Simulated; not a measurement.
# Pair distribution of 69SiO₂–12BaO–9K₂O–9ZnO (mol %) glass

A 69SiO₂–12BaO–9K₂O–9ZnO (mol %) glass at 2.97 g/cm³. 89 atoms were held at 4000 K as a melt, then quenched to 300 K at 10 K/ps, with the pair potential of Pedone and co-workers (2006). After that the atoms were relaxed with PBE in the fixed cell. g(r) compares the number of pairs at each distance with that of a uniform spread of atoms, here smoothed by 0.09 Å. Other pairs aren't drawn.

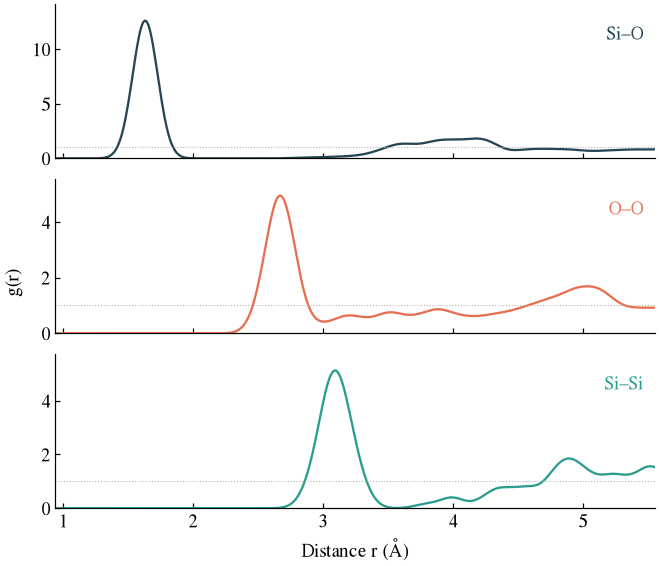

The Si–O bonds average 1.64 Å, with a spread of 0.03 Å, and no Si–O pair lies between 1.72 and 2.84 Å, so neighbours can be counted without a choice of cutoff: every Si atom has four. The first O–O peak is at 2.67 Å, 1.63 times the bond length; in a regular tetrahedron the edge is 1.63 times the distance from the centre to a corner. The curves end at 5.6 Å, half the width of the periodic box.

Unless a measurement is named, the values are calculated.

Run time: 2.3 min on 4 threads of Arm Neoverse V2, shared host (relaxation of atoms, PBE, K6Ba4Zn3Si22O54, 89 atoms, k-mesh 1×1×1, cutoff 420 eV).
